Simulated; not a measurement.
```sh
dft run in.yaml --threads 2 --pin off --events-out ev --progress --plain --max-ram 4352MiB
```

```yaml
crystal:
  periodic: [false, false, false]
  atoms:
    - {symbol: B, position_ang: [-0.230947, -0.831180, 0.178428]}
    - {symbol: Al, position_ang: [0.291921, 1.050539, -0.225177]}
    - {symbol: H, position_ang: [-1.269117, -1.043637, 0.734893]}
    - {symbol: H, position_ang: [0.500640, -1.723038, -0.140907]}
    - {symbol: H, position_ang: [0.707502, 2.547317, -0.547237]}
basis:
  gaussian: {orbitals: def2-TZVPP}
magnetization: {spin_polarized: true, initial_magnetization: 1}
hamiltonian: {xc: pbe, dispersion: d4}
```

What structure does this define?

The molecule is AlBH₃. The point group is C2v. It is an open-shell species. All atoms lie on one plane. Coordination: 1 B trigonal planar; 1 Al linear.

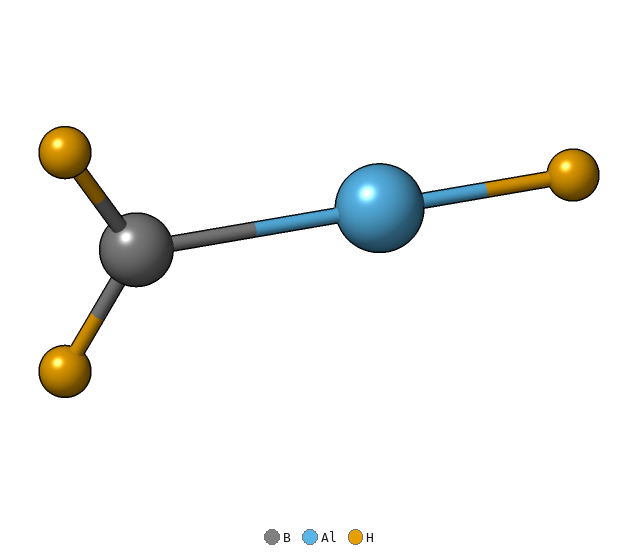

Time and hardware: a run of the PBE-D4/def2-TZVPP calculation behind this (5 atoms in its input) needed 1.6 s of wall time on 2 threads of Arm Neoverse V2. The host was shared with other jobs. The program was a development build.
